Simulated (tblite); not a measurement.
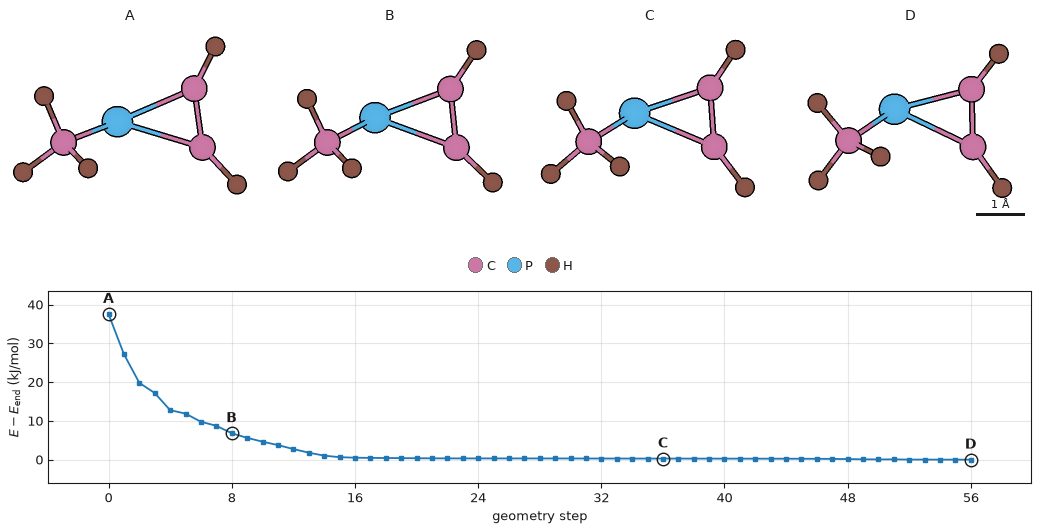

Frames of a relaxation of C₃H₅P, marked on the history of the run. Style: ball-and-stick. Shown at a tilt.

The calculation used tblite, GFN2-xTB geometry optimisation, gas phase. 

What happens along the run?

The largest moves after the best rigid fit, 0.37 Å, are those of H atoms. By element the largest moves are H 0.37 Å, P 0.29 Å, C 0.21 Å. Some distances before and after: C–C 1.346 → 1.308 Å, C–H 1.127 → 1.089 Å, C–H 1.099 → 1.067 Å, C–P 1.854 → 1.874 Å. Among the angles between lasting bonds that change: C–P–C 118.6° → 101.2°, C–P–C 111.3° → 101.1°, C–C–H 148.5° → 144.7°. Among other motions, torsion angles change about C–P by about 20°. Over 56 geometry steps the energy falls by 37.6 kJ/mol. From step 0 to 8: a C atom moves most (0.15 Å), energy −30.7 kJ/mol. From step 8 to 36: an H atom moves most (0.23 Å), energy −6.54 kJ/mol. From step 36 to 56: an H atom moves most (0.24 Å), energy −0.28 kJ/mol.
